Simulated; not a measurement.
## MoS2/WS2 (heterobilayer): band edges against the vacuum level

How far do hybrids and GW move each band edge of MoS2/WS2 (heterobilayer) on an absolute scale?

Program: an electronic-structure code. Level of theory: density functionals and G0W0, plane waves, PAW, Coulomb interaction cut off across the vacuum. Results are calculated unless marked as measured.

## Step 1: The starting structure

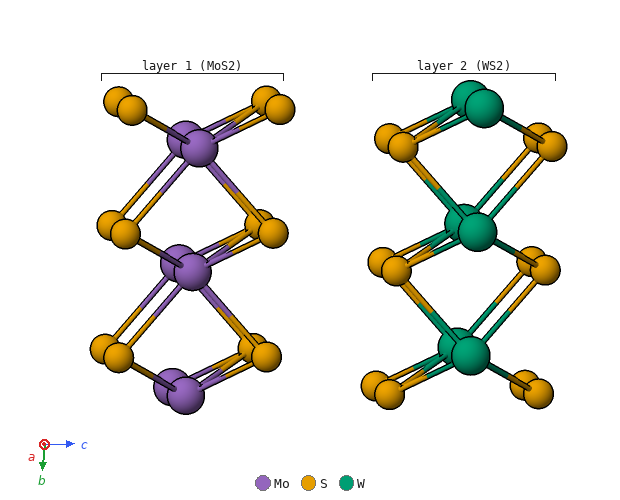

The cell as given, from the side, with the c axis across the page (molybdenum purple, sulfur orange, tungsten teal). 2×3×1 cells are drawn.

The cell holds 6 atoms: 1 Mo, 4 S and 1 W. Its edges and angles: a = 3.116 Å, b = 3.116 Å, c = 41.200 Å, α = 90.0°, β = 90.0°, γ = 120.0°. Regions: layer 1 (MoS2), 3 atoms (1 Mo and 2 S); layer 2 (WS2), 3 atoms (1 W and 2 S). Vacuum lies along c.

The structure was relaxed with PBEsol-D3(BJ). The runs that relaxed it are not among those shown. Spin-orbit coupling is left out unless a step names it. The default PAW set here is soft_1. Its files were made with PBE; for other functionals the partial waves and projectors stay those of PBE. The Coulomb interaction is cut off across the vacuum.

## Step 2: PBEsol, 9×9×1 mesh

The cheap functional maps the bands first; the places of the edges decide which points the dearer methods must see.

This step: DFT, PBEsol, plane waves, PAW.

File input.yaml:

```yaml
crystal:
  lattice:
    - [3.1163843718, 0.0, 0.0]
    - [-1.5581921859, 2.6988680339, 0.0]
    - [0.0, 0.0, 41.2]
  atoms:
    - { symbol: Mo, position: [0.3333333333, 0.6666666667, 0.4284835154] }
    - { symbol: S, position: [0.6666666667, 0.3333333333, 0.4664004256] }
    - { symbol: S, position: [0.6666666667, 0.3333333333, 0.3905485319] }
    - { symbol: W, position: [0.6666666667, 0.3333333333, 0.5712424273] }
    - { symbol: S, position: [0.3333333333, 0.6666666667, 0.6094514681] }
    - { symbol: S, position: [0.3333333333, 0.6666666667, 0.5330469004] }
  periodic: [true, true, false]
kpoints:
  mp_grid: { grid: [9, 9, 1] }
  band_path:
    path:
      - [0, 0, 0]
      - [0.5, 0, 0]
      - [0.3333333333333, 0.3333333333333, 0]
      - [0, 0, 0]
    npoints: 10
hamiltonian:
  xc: pbesol
  pseudopotentials: { kind: paw, paw: { folder: "./paw" } }
scf:
  occupations: { method: fermi_dirac, width: 0.02 }
  n_extra_bands: 6
output:
  eigenvalues: true
  write_density: true
  write_potential: true
  elf: true
  volumetric_format: npy
```

The run is started by

```sh
$ dft run input.yaml --threads 3 --pin off --max-ram 92160MiB --backend cuda --events-out ev --progress --plain --runs-dir out --devices 1 --max-vram 13GiB
```

Numbers of over 12 decimals in the logs are rounded to 6 here.

The log of the run:

```text
Warning: <dir> the record states the generating functional pbe (its physics header spells it `PBE`), which answers neither for hamiltonian.xc's functional nor for the pbesol family's — results may be inconsistent (PPs are generated against a specific XC)
Warning: <dir> the record states the generating functional pbe (its physics header spells it `PBE`), which answers neither for hamiltonian.xc's functional nor for the pbesol family's — results may be inconsistent (PPs are generated against a specific XC)
Warning: <dir> the record states the generating functional pbe (its physics header spells it `PBE`), which answers neither for hamiltonian.xc's functional nor for the pbesol family's — results may be inconsistent (PPs are generated against a specific XC)
scf.n_extra_bands = 6 over 26 filled bands (N_el = 52.0): the run solves 32 bands
GPUs: using 1 of 1 available (devices: 1).
Engine: dft, x86_64-unknown-linux-gnu
Pseudopotentials: kind: paw
Pseudopotential: Mo, paw, valence charge 14, recommended cutoff 420 eV (normal), <dir>
Pseudopotential: S, paw, valence charge 6, recommended cutoff 420 eV (normal), <dir>
Pseudopotential: W, paw, valence charge 14, recommended cutoff 420 eV (normal), <dir>
Functional definition: PBEsol
  exchange = pbesol_x
  correlation = pbesol_c
device memory: the entry about to start is reckoned to put 3.0 GiB on a device that reports 61.1 GiB free (of which the cap on the GPU budget leaves the run 13.0 GiB)
GPU FFT provider: cuFFT
GPU libraries: cuBLAS 13.8.2, cuFFT 12.4.0, cuSOLVER 12.3.4
Crystal: 6 atoms, lattice volume = 346.521 Å³
Basis set: ecut = 420 eV, 6725 PW (Γ)
Bands: 32, of which v1, the nominal top of the filled ones, is band 26 counted from 1 (25 counted from 0)
Symmetry: 6 space group operations
Space group: P3m1 (ITA 156), of the structure as read, at distance tolerance 7.0e-5 Å
k-points: 12 of 81 (time reversal used)
Non-local potential: Mo, projectors of the file, l = 0: 3, l = 1: 2, l = 2: 2, l = 3: 1
Non-local potential: S, projectors of the file, l = 0: 2, l = 1: 2, l = 2: 1
Non-local potential: W, projectors of the file, l = 0: 3, l = 1: 2, l = 2: 2, l = 3: 1
PAW form: soft (Blöchl's): semilocal exchange-correlation on the pseudo side does not see the compensation charge
PAW frozen core: Mo, regenerated for the run's functional, and the local potential with it (the file was generated under x = pbe(κ = 0.804, μ = 0.219515), c = pbe(β = 0.066725))
PAW frozen core: S, regenerated for the run's functional, and the local potential with it (the file was generated under x = pbe(κ = 0.804, μ = 0.219515), c = pbe(β = 0.066725))
PAW frozen core: W, regenerated for the run's functional, and the local potential with it (the file was generated under x = pbe(κ = 0.804, μ = 0.219515), c = pbe(β = 0.066725))
PAW one-centre angular grid: Mo, 590 points (default); XC on 64 Gauss nodes
PAW one-centre angular grid: S, 110 points (default); XC on 64 Gauss nodes
PAW one-centre angular grid: W, 590 points (default); XC on 64 Gauss nodes
Initial wavefunctions: pseudopotential atomic-orbital guess
GPU buffer pool allocated for 165888 grid points (all kernels)
GPU transforms: local potential and band sums: pruned to the plane-wave sphere, on 24×24×288
Functional: x = pbesol(κ = 0.804, μ = 0.123457), c = pbesol(β = 0.046)
SCF iter   1: F=—  HF=-18702.022077 eV  |F-HF|=—  |Δ(HF+E_count)|=         —  Δρ=3.76e-2  dr2=6.79e0  ethr=3.10e-3  ⟨swp⟩=19.1  Hψ=3602  notcnv=0
preconditioner: auto → Resta (q_TF=auto, 1.989 Å⁻¹)  ε∞=2.9  [insulator: Δε(μ)=1.044 eV  Ē_g=8.797 eV  σ=0.020 eV  W_gap=1.00  n_scr=26 (ndim 8)  ℏωp=12.0 eV  f_vac=0.688  D(μ)=0.00/eV (n_scr^D=0)  ε∞_Penn≈2.9  vacuum switching on, ρ_ref=5.6e-3 e/Å³]
SCF iter   2: F=—  HF=-18700.825210 eV  |F-HF|=—  |Δ(HF+E_count)|=    1.20e0  Δρ=2.07e-2  dr2=4.19e0  ethr=3.10e-3  ⟨swp⟩=4.6  Hψ=1131  notcnv=0  defer=12
preconditioner: auto → LDOS  [insulator: Δε(μ)=0.095 eV  Ē_g=8.097 eV  σ=0.020 eV  W_gap=0.82  n_scr=26 (ndim 8)  ℏωp=12.0 eV  f_vac=0.689  D(μ)=0.27/eV (n_scr^D=4)  ε∞_Penn≈3.2  β→1.0]
SCF iter   3: F=—  HF=-18700.587235 eV  |F-HF|=—  |Δ(HF+E_count)|=   2.38e-1  Δρ=1.23e-2  dr2=2.36e0  ethr=3.10e-3  ⟨swp⟩=5.1  Hψ=1060  notcnv=0  defer=12
SCF iter   4: F=—  HF=-18700.442907 eV  |F-HF|=—  |Δ(HF+E_count)|=   1.44e-1  Δρ=8.17e-3  dr2=2.50e0  ethr=3.10e-3  ⟨swp⟩=4.3  Hψ=774  notcnv=0  defer=12
SCF iter   5: F=—  HF=-18700.223235 eV  |F-HF|=—  |Δ(HF+E_count)|=   2.20e-1  Δρ=3.32e-3  dr2=1.13e-1  ethr=3.10e-3  ⟨swp⟩=3.8  Hψ=649  notcnv=0
SCF iter   6: F=—  HF=-18700.245645 eV  |F-HF|=—  |Δ(HF+E_count)|=   2.24e-2  Δρ=3.20e-3  dr2=2.16e-1  ethr=2.17e-4  ⟨swp⟩=4.2  Hψ=916  notcnv=0  defer=24
SCF iter   7: F=—  HF=-18700.226858 eV  |F-HF|=—  |Δ(HF+E_count)|=   1.88e-2  Δρ=1.54e-3  dr2=5.39e-2  ethr=2.17e-4  ⟨swp⟩=5.3  Hψ=1293  notcnv=0
SCF iter   8: F=—  HF=-18700.220990 eV  |F-HF|=—  |Δ(HF+E_count)|=   5.87e-3  Δρ=6.93e-4  dr2=6.68e-3  ethr=1.04e-4  ⟨swp⟩=4.2  Hψ=712  notcnv=0
SCF iter   9: F=—  HF=-18700.220163 eV  |F-HF|=—  |Δ(HF+E_count)|=   8.27e-4  Δρ=2.21e-4  dr2=2.41e-4  ethr=1.28e-5  ⟨swp⟩=3.2  Hψ=857  notcnv=0
SCF iter  10: F=—  HF=-18700.220189 eV  |F-HF|=—  |Δ(HF+E_count)|=   2.63e-5  Δρ=9.32e-5  dr2=3.31e-5  ethr=4.63e-7  ⟨swp⟩=3.7  Hψ=978  notcnv=0  defer=4
SCF iter  11: F=—  HF=-18700.220521 eV  |F-HF|=—  |Δ(HF+E_count)|=   3.32e-4  Δρ=2.97e-5  dr2=1.05e-5  ethr=6.36e-8  ⟨swp⟩=3.1  Hψ=795  notcnv=0  defer=4
SCF iter  12: F=—  HF=-18700.220520 eV  |F-HF|=—  |Δ(HF+E_count)|=   1.18e-6  Δρ=9.08e-6  dr2=6.60e-7  ethr=2.03e-8  ⟨swp⟩=2.9  Hψ=708  notcnv=0  defer=4
SCF iter  13: F=—  HF=-18700.220520 eV  |F-HF|=—  |Δ(HF+E_count)|=   4.19e-8  Δρ=4.37e-6  dr2=4.20e-7  ethr=1.27e-9  ⟨swp⟩=3.6  Hψ=839  notcnv=0  defer=4
SCF iter  14: F=—  HF=-18700.220520 eV  |F-HF|=—  |Δ(HF+E_count)|=   6.36e-9  Δρ=2.96e-6  dr2=1.49e-7  ethr=8.08e-10  ⟨swp⟩=3.0  Hψ=643  notcnv=0  defer=4
SCF iter  15: F=-18700.220520 eV  HF=-18700.220520 eV  |F-HF|=4.50e-8  |Δ(HF+E_count)|=   6.75e-9  Δρ=1.30e-6  dr2=4.87e-8  ethr=1.92e-10  ⟨swp⟩=9.6  Hψ=1306  notcnv=0
SCF 1 converged in 15 iterations: F = -18700.220520 eV  dr2 = 4.87e-8
[...]
device memory: the entry about to start is reckoned to put 3.9 GiB on a device that reports 54.3 GiB free (of which the cap on the GPU budget leaves the run 13.0 GiB)
NSCF: frozen V_eff on 31 k-points
WARN: The output density's exchange-correlation potential varies sharply where the density is thin. Do not read a vacuum level from v_tot or v_xc, or from such a field of the output density. On a cell that repeats whose density bears no net charge and no dipole along the vacuum's axis use v_es (v_loc + v_h of the components); under efield.dipole_correction with no amplitude use v_es + v_field, which holds any externa [...]
SCF converged after 15 iterations
Free energy (F): -18700.220520 eV
Harris-Foulkes:  -18700.220520 eV  (|F-HF|=4.50e-8)
Internal energy: -18700.220520 eV  (E = F + TS)
E sigma→0 (E₀):  -18700.220520 eV
Fermi energy:    -4.680051 eV
--- Per-component energies (eV) ---
  E_band       = -1200.479747
  E_kinetic    = 1273.131213
  E_local      = -196547.632446  (includes V_loc(G=0)·N_el)
  E_nonlocal   = 266.173106
  E_hartree    = 97478.106530
  E_xc         = -796.186336
  E_vxc        = -784.678267  (∫ρ·V_xc dr)
  E_paw        = -13974.555010  (= ΣΔE_a)
  E_vpaw       = -363.671006  (= ΣTr[D̂ρ^β])
  E_aug_tail   = 0.000194  (compensation charges beyond the density's cutoff)
  E_ewald      = 93600.063273
  E_core_change = 0.678955  (= ΣΔE_core)
  E_smearing   = -0.000000  (= −TS)
  E_closure    = 0.000000  (closes the sum)
  Σ components = -18700.220520   (vs F -18700.220520, Δ=0.00e0)
--- Band table (eV; the first three rows and the last of 12) ---
  k-point 0: bands = [... 22 lower, -7.2437, -7.2437, -6.2355, -5.2400, -2.9896, -2.9896, -2.7684, -2.7684, ... 2 higher]
  k-point 1: bands = [... 22 lower, -7.2082, -6.8005, -6.2578, -5.5922, -3.1959, -3.1485, -2.9889, -2.9428, ... 2 higher]
  k-point 2: bands = [... 22 lower, -7.4691, -7.0089, -6.6017, -6.4972, -3.7639, -3.3773, -3.2893, -3.0043, ... 2 higher]
  k-point 11: bands = [... 22 lower, -8.0957, -8.0917, -5.9677, -5.7251, -4.0223, -3.6655, -3.2101, -2.2881, ... 2 higher]
```

Elapsed: 17 s, on 1 × NVIDIA H100 80GB HBM3 (shared by 6 runs) with 3 threads of AMD EPYC 7R13 (Zen 3), shared host; peak memory 1 GiB; 7.8 s of CPU time.

The column dr2 measures how far the density is from self-consistency, as an energy; F and HF (Harris–Foulkes) agree once it is small.

This step gave:

```yaml
filled_bands: 26
gap: 1.080 eV
valence_top_at: Γ
conduction_bottom_at: k = (0.167, 0.167, 0.000)
least_direct_gap: 1.703 eV
cell_height: 41.20 Å
thickness_between_outer_atoms: 9.019 Å
ionisation_potential_top_face: 5.214 eV
electron_affinity_top_face: 4.134 eV
```

The gap is indirect, with the least direct gap 0.62 eV higher.

The planar mean of the electrostatic potential energy oscillates, so the rows of the table below give means over windows of 1.93 Å about each position, cut where the curve ends. Its maxima inside the range that stand out by 2 % of the span (Å: eV): -3.9: -12.4, -2.0: -12.5, 0.0: -1.32, 2.0: -12.7, 3.9: -12.7. Its minima: -4.4: -14.9, -3.0: -24.4, -1.4: -14.9, 1.4: -14.9, 3.0: -21.0, 4.4: -14.9.

Planar mean of the electrostatic potential energy against height above the sheet's middle; means over each step:

```tsv
height above the sheet's middle (Å)	planar mean of the electrostatic potential energy (eV)
-10.48	0.0264
-8.55	0.0257
-6.62	-0.217
-4.69	-10.6
-2.76	-18.3
-0.83	-8.40
1.10	-10.2
3.03	-17.1
4.96	-8.98
6.89	-0.128
8.82	-0.0267
10.75	-0.0264
```

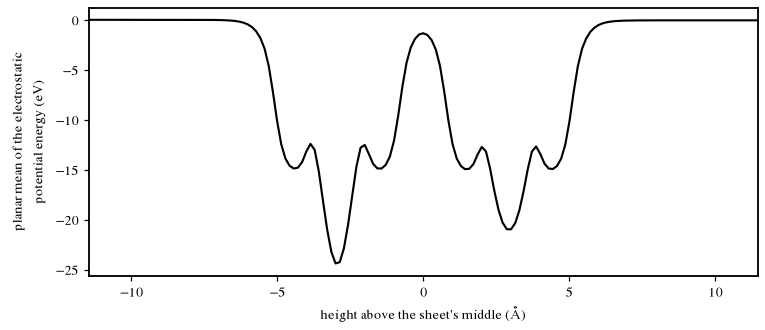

Planar mean of the electrostatic potential energy, plotted against height above the sheet's middle.

## Step 3: HSE06, 9×9×1 mesh

The screened hybrid is the usual rung above semilocal functionals: a quarter of exact exchange, cut off beyond a few ångström.

This step: DFT, HSE06, plane waves, PAW.

input.yaml: that of step 2 with these lines changed.

```diff
@@ -17,12 +17,12 @@
     path:
-      - [0, 0, 0]
-      - [0.5, 0, 0]
-      - [0.3333333333333, 0.3333333333333, 0]
-      - [0, 0, 0]
-    npoints: 10
+      - [0.0, 0.0, 0.0]
+      - [0.5, 0.0, 0.0]
+      - [0.3333333333, 0.3333333333, 0.0]
+      - [0.1666666667, 0.1666666667, 0.0]
+    npoints: 1
 hamiltonian:
-  xc: pbesol
+  xc: hse06
   pseudopotentials: { kind: paw, paw: { folder: "./paw" } }
 scf:
-  occupations: { method: fermi_dirac, width: 0.02 }
+  occupations: { method: fixed }
   n_extra_bands: 6
@@ -30,5 +30 @@
   eigenvalues: true
-  write_density: true
-  write_potential: true
-  elf: true
-  volumetric_format: npy
```

The log of the run:

```text
[...]
GPUs: using 1 of 1 available (devices: 1).
[...]
davidson cushion auto → on  (no smearing: the cushion is to keep the highest requested band from converging to the state above it; pin scf.eigensolver.cushion to override)
[...]
GPU FFT provider: cuFFT
GPU libraries: cuBLAS 13.8.2, cuFFT 12.4.0, cuSOLVER 12.3.4
Crystal: 6 atoms, lattice volume = 346.521 Å³
Basis set: ecut = 420 eV, 6725 PW (Γ)
Bands: 32, of which v1, the nominal top of the filled ones, is band 26 counted from 1 (25 counted from 0)
Symmetry: 6 space group operations
[...]
k-points: 12 of 81 (time reversal used)
[...]
GPU buffer pool allocated for 165888 grid points (all kernels)
[...]
iter 1 solved again at ethr=1.38e-2 eV; its pass at ethr=1.00e-1 eV (dr2=7.19e0 eV) is discarded
[...]
NSCF: frozen V_eff on 4 k-points
hybrid SCF converged: 2 outer / 14 inner (+14 warm-up), last move |dexx| = 3.07e-6 eV, tail = 8.15e-8 eV
Stability not checked: this state was not tested for a lower state beside it, because the functional holds exact exchange (a hybrid, or Hartree-Fock), whose exchange loop this test does not read (fock_operator; see scf.lower_state_search)
Free energy (F): -18960.221203 eV
Frozen-core exchange: fock
[...]
Internal energy: -18960.221203 eV  (E = F + TS)
E sigma→0 (E₀):  -18960.221203 eV
Fermi energy:    -5.620645 eV
[...]
--- Band table (eV; the first three rows and the last of 12) ---
  k-point 0: bands = [... 22 lower, -7.8222, -7.8222, -6.6794, -5.6206, -2.6489, -2.6489, -2.4441, -2.4441, ... 2 higher]
  k-point 1: bands = [... 22 lower, -7.8328, -7.4276, -6.7211, -6.0054, -2.8899, -2.8120, -2.6981, -2.6297, ... 2 higher]
  k-point 2: bands = [... 22 lower, -8.1649, -7.6779, -7.1170, -6.9819, -3.5124, -3.1243, -2.9925, -2.7085, ... 2 higher]
  k-point 11: bands = [... 22 lower, -8.9081, -8.8980, -6.3493, -6.0761, -3.9171, -3.4884, -2.8038, -1.8101, ... 2 higher]
  the weakly bound empty levels are not read free of the cell's end (exact_exchange)
```

It took 59 s on 1 × NVIDIA H100 80GB HBM3 (shared by 6 runs) with 3 threads; peak memory 1.9 GiB.

Numbers from this step:

```
gap                             : 1.679 eV
valence top at                  : Γ
conduction bottom at            : k = (0.167, 0.167, 0.000)
least direct gap                : 2.159 eV
cell height                     : 41.20 Å
thickness between outer atoms   : 9.019 Å
ionisation potential (top face) : 5.599 eV
electron affinity (top face)    : 3.920 eV
exact-exchange fraction         : 0.25
```

The gap stands +0.60 eV against PBEsol.

(Part 1 of 2 ends here.)

[Paths, hosts, dates, memory and timing lines, banners, echoed tables and standing remarks are left out of the program output.]

[Logs are printed without paths, hosts, clocks, repeated set-up lines and the standing remarks that a program may print on its own settings, such as how far it seeks lower states.]

[Runs of the session that timed out or met a known fault of the program may be left out.]

[Cells called generated may have been cut or substituted from an entry of the Crystallography Open Database or the Materials Project.]

[Hosts, paths, dates, database ids (printed as entryN), source tags and the programs' standing remarks are cut or masked in the printed files.]
